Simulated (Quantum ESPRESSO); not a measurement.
# Band gap under strain: honeycomb InP monolayer

Runs of a honeycomb InP monolayer, by PBE in Quantum ESPRESSO; each point is a run of its own. Spin–orbit coupling is left out.

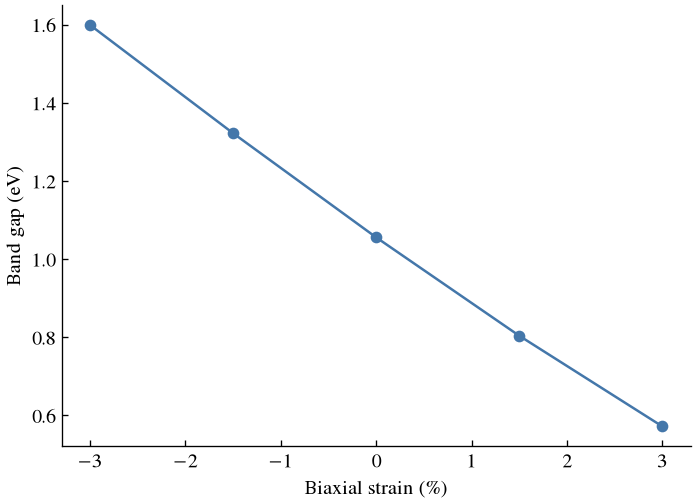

The gap is 1.06 eV in the starting cell, from which the strain counts, 1.60 eV at −3 % and 0.57 eV at +3 %. The gaps are taken between the mesh's k-points, so a finer mesh can make them a little smaller.

Unless a measurement is named, the values are calculated.

Measured cost: 2.8 min on 2 MPI ranks of Arm Neoverse V2, shared host (Quantum ESPRESSO, whole script of 5 runs, PBE, InP, k-mesh 12×12×1, cutoff 40 Ry).

[This study's Quantum ESPRESSO runs used version 7.5.]
